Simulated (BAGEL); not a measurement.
**C3H4F2 (SMILES C/C(F)=C\F): HF/3-21G (density fitting with qzvpp-jkfit)**

Aim: the vertical ionisation energy of C3H4F2 at HF/3-21G (density fitting with qzvpp-jkfit), from 2 runs. 

The calculation is run with BAGEL 1.2.2.

3 further runs of the same task are left out: 3 set aside as unsound or not needed. Runs told in other sessions of the task aren't counted.

### Step 1. The molecule

The species is C3H4F2 (9 atoms), meant as a singlet with charge 0. As SMILES, `C/C(F)=C\F`. Geometry: relaxed at PBE0-D4/def2-TZVP.

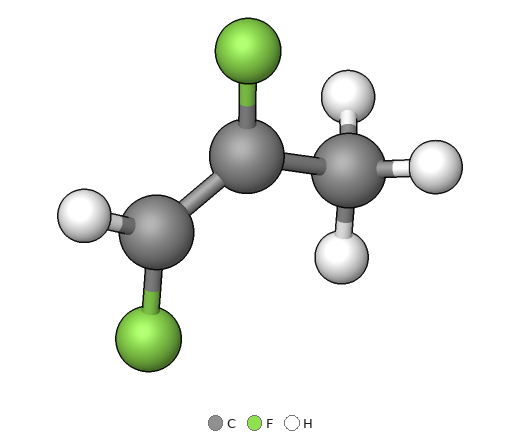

The structure, seen from a chosen angle (carbon grey, fluorine green, hydrogen white).

### Step 2. The energy at HF/3-21G (density fitting with qzvpp-jkfit)

Input file input.json:

```json
{ "bagel": [

{
  "title": "molecule",
  "basis": "3-21g",
  "df_basis": "qzvpp-jkfit",
  "angstrom": true,
  "geometry": [
    { "atom": "C", "xyz": [      -0.083600,      -0.905600,      -0.707100 ] },
    { "atom": "C", "xyz": [       0.463600,       0.193800,       0.110900 ] },
    { "atom": "F", "xyz": [       1.803900,       0.306600,       0.067200 ] },
    { "atom": "C", "xyz": [      -0.190800,       1.061800,       0.864700 ] },
    { "atom": "F", "xyz": [      -1.525900,       1.018200,       0.962800 ] },
    { "atom": "H", "xyz": [      -1.168900,      -0.934100,      -0.623300 ] },
    { "atom": "H", "xyz": [       0.324300,      -1.864700,      -0.376800 ] },
    { "atom": "H", "xyz": [       0.189000,      -0.770100,      -1.757300 ] },
    { "atom": "H", "xyz": [       0.276900,       1.847900,       1.441900 ] }
  ]
},

{
  "title": "hf"
},

{
  "title": "print",
  "file": "orbitals.molden",
  "orbitals": true
}

]}
```

Started as:

```bash
$ BAGEL_NUM_THREADS=1 BAGEL input.json > input.out
```

Standard output:

```text
* using 1 threads per process

  ===============================================================
  ===============================================================

  *** Geometry ***

  { "atom" : "C", "xyz" : [     -0.157981,     -1.711336,     -1.336225 ] },
  { "atom" : "C", "xyz" : [      0.876077,      0.366229,      0.209571 ] },
  { "atom" : "F", "xyz" : [      3.408877,      0.579390,      0.126990 ] },
  { "atom" : "C", "xyz" : [     -0.360560,      2.006511,      1.634046 ] },
  { "atom" : "F", "xyz" : [     -2.883533,      1.924119,      1.819428 ] },
  { "atom" : "H", "xyz" : [     -2.208901,     -1.765193,     -1.177866 ] },
  { "atom" : "H", "xyz" : [      0.612838,     -3.523772,     -0.712049 ] },
  { "atom" : "H", "xyz" : [      0.357158,     -1.455278,     -3.320816 ] },
  { "atom" : "H", "xyz" : [      0.523265,      3.492025,      2.724796 ] },

  Number of auxiliary basis functions:      451

  Since a DF basis is specified, we compute 2- and 3-index integrals:
    o Being stored without compression. Storage requirement is 0.010 GB

  Number of basis functions:       53
  Number of electrons      :       40

    * METHOD: MOLECULE                             0.12

  *** RHF ***

  === Nuclear Repulsion ===
   172.9751788431

      * DIIS with orbital gradients will be used.

  === RHF iteration (3-21g) ===
      0       -312.94674689          0.02233774           0.03
      1       -313.03389454          0.01168090           0.02
      2       -313.05835478          0.00186664           0.02
      3       -313.05945336          0.00033493           0.02
      4       -313.05949796          0.00012850           0.02
      5       -313.05950495          0.00002909           0.02
      6       -313.05950529          0.00001004           0.02
      7       -313.05950532          0.00000298           0.02
      8       -313.05950532          0.00000098           0.02
      9       -313.05950532          0.00000039           0.02
     10       -313.05950532          0.00000012           0.02
     11       -313.05950532          0.00000004           0.02
     12       -313.05950532          0.00000001           0.02
     13       -313.05950532          0.00000001           0.02
    * SCF iteration converged.

    * Permanent dipole moment:
           (    0.027098,     0.211861,     0.165448) a.u.

    * METHOD: HF                                   0.41

    * METHOD: PRINT                                0.00

  ===============================================================
```

It took 0.7 s on 1 thread of Arm Neoverse V2, shared host; peak memory 0.084 GiB.

### Step 3. The doublet cation, same level

Input file job.json:

```json
{ "bagel" : [

{
  "title" : "molecule",
  "basis" : "3-21g",
  "df_basis" : "qzvpp-jkfit",
  "angstrom" : true,
  "geometry" : [
    { "atom" : "C", "xyz" : [   -0.083600,   -0.905600,   -0.707100 ] },
    { "atom" : "C", "xyz" : [    0.463600,    0.193800,    0.110900 ] },
    { "atom" : "F", "xyz" : [    1.803900,    0.306600,    0.067200 ] },
    { "atom" : "C", "xyz" : [   -0.190800,    1.061800,    0.864700 ] },
    { "atom" : "F", "xyz" : [   -1.525900,    1.018200,    0.962800 ] },
    { "atom" : "H", "xyz" : [   -1.168900,   -0.934100,   -0.623300 ] },
    { "atom" : "H", "xyz" : [    0.324300,   -1.864700,   -0.376800 ] },
    { "atom" : "H", "xyz" : [    0.189000,   -0.770100,   -1.757300 ] },
    { "atom" : "H", "xyz" : [    0.276900,    1.847900,    1.441900 ] }
  ]
},
{ "title" : "uhf", "charge" : 1, "nopen" : 1 },
{ "title" : "print", "file" : "orbitals.molden", "orbitals" : true }

]}
```

Started as:

```bash
$ BAGEL_NUM_THREADS=1 BAGEL job.json > job.out
```

Standard output:

```text
* using 1 threads per process

  ===============================================================
  ===============================================================

  *** Geometry ***

  { "atom" : "C", "xyz" : [     -0.157981,     -1.711336,     -1.336225 ] },
  { "atom" : "C", "xyz" : [      0.876077,      0.366229,      0.209571 ] },
  { "atom" : "F", "xyz" : [      3.408877,      0.579390,      0.126990 ] },
  { "atom" : "C", "xyz" : [     -0.360560,      2.006511,      1.634046 ] },
  { "atom" : "F", "xyz" : [     -2.883533,      1.924119,      1.819428 ] },
  { "atom" : "H", "xyz" : [     -2.208901,     -1.765193,     -1.177866 ] },
  { "atom" : "H", "xyz" : [      0.612838,     -3.523772,     -0.712049 ] },
  { "atom" : "H", "xyz" : [      0.357158,     -1.455278,     -3.320816 ] },
  { "atom" : "H", "xyz" : [      0.523265,      3.492025,      2.724796 ] },

  Number of auxiliary basis functions:      451

  Since a DF basis is specified, we compute 2- and 3-index integrals:
    o Being stored without compression. Storage requirement is 0.010 GB

  Number of basis functions:       53
  Number of electrons      :       40

    * METHOD: MOLECULE                             0.12

  *** Open-shell HF ***

  === Nuclear Repulsion ===
   172.9751788431

      * DIIS with orbital gradients will be used.

  === UHF iteration (3-21g) ===
      0       -312.55478265          0.05274879           0.05
      1       -312.67129571          0.03485925           0.05
      2       -312.70568081          0.02347920           0.05
      3       -312.73013916          0.00158016           0.05
      4       -312.73057371          0.00062010           0.05
      5       -312.73065581          0.00024834           0.05
      6       -312.73068228          0.00008620           0.05
      7       -312.73068710          0.00004375           0.05
      8       -312.73068867          0.00002508           0.05
      9       -312.73068945          0.00001006           0.05
     10       -312.73068953          0.00000380           0.05
     11       -312.73068954          0.00000163           0.05
     12       -312.73068955          0.00000075           0.05
     13       -312.73068955          0.00000041           0.05
     14       -312.73068955          0.00000025           0.05
     15       -312.73068955          0.00000011           0.05
     16       -312.73068955          0.00000006           0.05
     17       -312.73068955          0.00000004           0.05
     18       -312.73068955          0.00000002           0.05
     19       -312.73068955          0.00000001           0.05
     20       -312.73068955          0.00000001           0.05
    * SCF iteration converged.

    * S^2 (UHF) is 0.7545

    * Permanent dipole moment:
           (   -0.027818,     0.034276,     0.029891) a.u.

    * METHOD: UHF                                  1.11

    * METHOD: PRINT                                0.00

  ===============================================================
```

Run time: 1.4 s. Hardware: 1 thread of Arm Neoverse V2, shared host; peak memory 0.084 GiB.

### Step 4. Summary of results

At HF/3-21G (density fitting with qzvpp-jkfit):

| quantity | value |
| --- | --- |
| singlet C3H4F2: total energy | -313.05951 Eh |
| singlet C3H4F2: dipole moment | 0.69 D |
| singlet C3H4F2: HOMO energy | -9.95 eV |
| singlet C3H4F2: LUMO energy | 4.98 eV |
| singlet C3H4F2: HOMO–LUMO gap | 14.94 eV |
| doublet cation: total energy | -312.73069 Eh |
| doublet cation: ⟨S²⟩ | 0.754 |
| vertical ionisation energy (to the doublet cation) | 8.948 eV |

What this shows: Removing an electron at fixed nuclei costs 8.95 eV (863 kJ/mol). −ε(HOMO) before ionisation, 9.95 eV, is 1.01 eV above this ionisation energy.
